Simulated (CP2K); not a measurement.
# C2H8B2FN (SMILES BCN(C)BF): AM1

What is the energy difference between two shapes of C2H8B2FN at AM1? 

The calculation is run with CP2K 2026.2.

2 further runs of the same task are left out: 1 that didn't finish, 1 set aside as unsound or not needed.

## 1. The system as given

C2H8B2FN has 14 atoms, charge 0, and is taken as a singlet. SMILES: `BCN(C)BF`. The shape comes from a force field and isn't a relaxed structure. This is one conformer, not always the lowest.

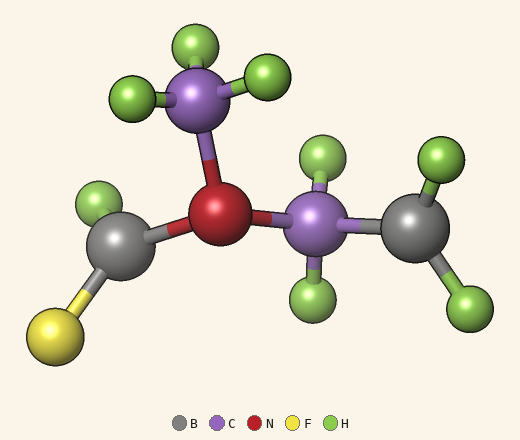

Viewed from a chosen angle; boron grey, carbon purple, nitrogen red, fluorine yellow, hydrogen green.

## 2. The energy at AM1

Input file calc.inp:

```
&GLOBAL
  PROJECT calc
  RUN_TYPE ENERGY
  PRINT_LEVEL MEDIUM
&END GLOBAL
&FORCE_EVAL
  METHOD Quickstep
  &DFT
    CHARGE 0
    MULTIPLICITY 1
    &QS
      METHOD AM1
      EPS_DEFAULT 1.0E-10
      &SE
        &COULOMB
          CUTOFF [angstrom] 50
          RC_RANGE [angstrom] 0
        &END COULOMB
        &EXCHANGE
          CUTOFF [angstrom] 50
          RC_RANGE [angstrom] 0
        &END EXCHANGE
      &END SE
    &END QS
    &POISSON
      PERIODIC NONE
      POISSON_SOLVER ANALYTIC
    &END POISSON
    &SCF
      SCF_GUESS ATOMIC
      EPS_SCF 1.0E-06
      MAX_SCF 100
      &DIAGONALIZATION
        ALGORITHM STANDARD
      &END DIAGONALIZATION
      &MIXING
        METHOD DIRECT_P_MIXING
        ALPHA 0.4
      &END MIXING
    &END SCF
    &PRINT
      &MOMENTS
        PERIODIC F
        REFERENCE COM
        MAX_MOMENT 1
      &END MOMENTS
      &MO ON
        ENERGIES T
        OCCUPATION_NUMBERS T
        NDIGITS 6
        &EACH
          QS_SCF 0
        &END EACH
        ADD_LAST NUMERIC
      &END MO
      &HIRSHFELD OFF
      &END HIRSHFELD
    &END PRINT
  &END DFT
  ! structure
  &SUBSYS
    ! vacuum box
    &CELL
      ABC [angstrom] 17.1 15.9 15.5
      PERIODIC NONE
    &END CELL
    &COORD
      SCALED T
      B    0.40915205   0.48508176   0.44777419
      C    0.49049708   0.53043396   0.44397419
      N    0.53463158   0.50853459   0.52063226
      C    0.57657310   0.42517610   0.51283226
      B    0.60195322   0.57300629   0.53438065
      F    0.60345614   0.62377358   0.61364516
      H    0.35111111   0.53039623   0.44809032
      H    0.40201754   0.41506918   0.44447097
      H    0.52152632   0.51281132   0.38635484
      H    0.47995906   0.59973585   0.44242581
      H    0.61141520   0.42089937   0.45760000
      H    0.52736842   0.37622642   0.50718065
      H    0.60288889   0.41008176   0.57133548
      H    0.64888889   0.58473585   0.48339355
    &END COORD
  &END SUBSYS
&END FORCE_EVAL
```

Command:

```
OMP_NUM_THREADS=1 cp2k.psmp -i calc.inp -o calc.out
```

What it wrote:

```text
CP2K| version string:                                       CP2K version 2026.2
[...]
 GLOBAL| Method name                                                        CP2K
[...]
 GLOBAL| Run type                                                         ENERGY
[...]
                             - Atoms:                                         14
[...]
                             - Spherical basis functions:                     32
[...]
 Number of electrons:                                                         34
[...]
     1 P_Mix/Diag. 0.40E+00    0.0     0.82973840       -34.7319766311 -3.47E+01
[...]
    17 DIIS/Diag.  0.13E-06    0.0     0.00000036       -43.9819964743 -4.41E-12
  *** SCF run converged in    17 steps ***
  Core-core repulsion energy [eV]:                           2742.52729005864694
  Core Hamiltonian energy [eV]:                             -1895.55184330641828
  Two-electron integral energy [eV]:                        -4087.57287118174281
  Electronic energy [eV]:                                   -3939.33827889728991
  Total energy [eV]:                                        -1196.81098883864297
  Atomic reference energy [eV]:                              1195.32000162636609
  Heat of formation [kcal/mol]:                               -34.38298464961721
[...]
 SE_DIPOLE| Moment [Debye]         -1.04493916       1.08653611       2.34070034
 SE_DIPOLE| Derivative [a.u.]       0.00000000       0.00000000       0.00000000
 ENERGY| Total FORCE_EVAL ( QS ) energy [hartree]            -43.981996474254430
[...]
```

Run time: 0.24 s. Hardware: 1 thread of Arm Neoverse V2, shared host.

## 3. The distorted shape

Input file mol.inp:

```
&GLOBAL
   PROJECT mol
   RUN_TYPE ENERGY
   PRINT_LEVEL MEDIUM
&END GLOBAL

&FORCE_EVAL
   METHOD QS
   &DFT
      # Quickstep
      &QS
         METHOD AM1
         EPS_DEFAULT 1.0E-10
         &SE
            &COULOMB
               CUTOFF [angstrom] 50
               RC_RANGE [angstrom] 0
            &END COULOMB
            &EXCHANGE
               CUTOFF [angstrom] 50
               RC_RANGE [angstrom] 0
            &END EXCHANGE
         &END SE
      &END QS
      # no periodic images
      &POISSON
         PERIODIC NONE
         POISSON_SOLVER ANALYTIC
      &END POISSON
      # SCF settings
      &SCF
         SCF_GUESS ATOMIC
         EPS_SCF 1.0E-06
         MAX_SCF 100
         &DIAGONALIZATION
            ALGORITHM STANDARD
         &END DIAGONALIZATION
         &MIXING
            METHOD DIRECT_P_MIXING
            ALPHA 0.4
         &END MIXING
      &END SCF
      &PRINT
         &MOMENTS
            PERIODIC F
            REFERENCE COM
            MAX_MOMENT 1
         &END MOMENTS
         &MO ON
            ENERGIES T
            OCCUPATION_NUMBERS T
            NDIGITS 6
            &EACH
               QS_SCF 0
            &END EACH
            ADD_LAST NUMERIC
         &END MO
         &HIRSHFELD OFF
         &END HIRSHFELD
      &END PRINT
   &END DFT
   # atoms, cell and kinds
   &SUBSYS
      &CELL
         ABC 17.1 15.9 15.7
         PERIODIC NONE
      &END CELL
      &COORD
         SCALED T
         B    0.41128260   0.49119717   0.43832086
         C    0.49688827   0.52893767   0.44017303
         N    0.53533073   0.50606239   0.51797717
         C    0.58656143   0.42394107   0.51896939
         B    0.60541377   0.57779321   0.54004010
         F    0.61011898   0.62420522   0.61736927
         H    0.35078003   0.52564830   0.44977296
         H    0.41035968   0.42131358   0.44115646
         H    0.52795921   0.51649843   0.38263073
         H    0.48115219   0.59680774   0.44733169
         H    0.62279699   0.41374723   0.45993239
         H    0.53405944   0.37579478   0.50577704
         H    0.61463599   0.41022428   0.57054659
         H    0.64921997   0.58236151   0.48454373
      &END COORD
   &END SUBSYS
&END FORCE_EVAL
```

Command:

```
OMP_NUM_THREADS=1 cp2k.psmp mol.inp > mol.out
```

What it wrote:

```text
CP2K| version string:                                       CP2K version 2026.2
[...]
 GLOBAL| Method name                                                        CP2K
[...]
 GLOBAL| Run type                                                         ENERGY
[...]
                             - Atoms:                                         14
[...]
                             - Spherical basis functions:                     32
[...]
 Number of electrons:                                                         34
[...]
     1 P_Mix/Diag. 0.40E+00    0.0     0.82907854       -34.7784682296 -3.48E+01
[...]
    17 DIIS/Diag.  0.13E-06    0.0     0.00000034       -43.9401180903 -6.41E-12
  *** SCF run converged in    17 steps ***
  Core-core repulsion energy [eV]:                           2700.12136796967343
  Core Hamiltonian energy [eV]:                             -1890.65713899474804
  Two-electron integral energy [eV]:                        -4010.27129806653511
  Electronic energy [eV]:                                   -3895.79278802801491
  Total energy [eV]:                                        -1195.67142005834216
  Atomic reference energy [eV]:                              1195.32000162636609
  Heat of formation [kcal/mol]:                                -8.10390220166479
[...]
 SE_DIPOLE| Moment [Debye]         -1.12853724       0.14662687       2.11362478
 SE_DIPOLE| Derivative [a.u.]       0.00000000       0.00000000       0.00000000
 ENERGY| Total FORCE_EVAL ( QS ) energy [hartree]            -43.940118090328497
[...]
```

Run time: 0.24 s. Hardware: 1 thread of Arm Neoverse V2, shared host.

## 4. Results

At AM1:

```
                              quantity           value
             first shape: total energy    -43.98200 Eh
            first shape: dipole moment          2.78 D
              first shape: HOMO energy        -9.56 eV
        first shape: heat of formation  -34.4 kcal/mol
         distorted shape: total energy    -43.94012 Eh
        distorted shape: dipole moment          2.40 D
          distorted shape: HOMO energy        -9.17 eV
    distorted shape: heat of formation   -8.1 kcal/mol
energy change with the atoms displaced        1.140 eV
```

What this shows: With the atoms displaced the energy rises by 1.14 eV (110 kJ/mol). The first shape isn't relaxed at this level, so the change isn't measured from a minimum.
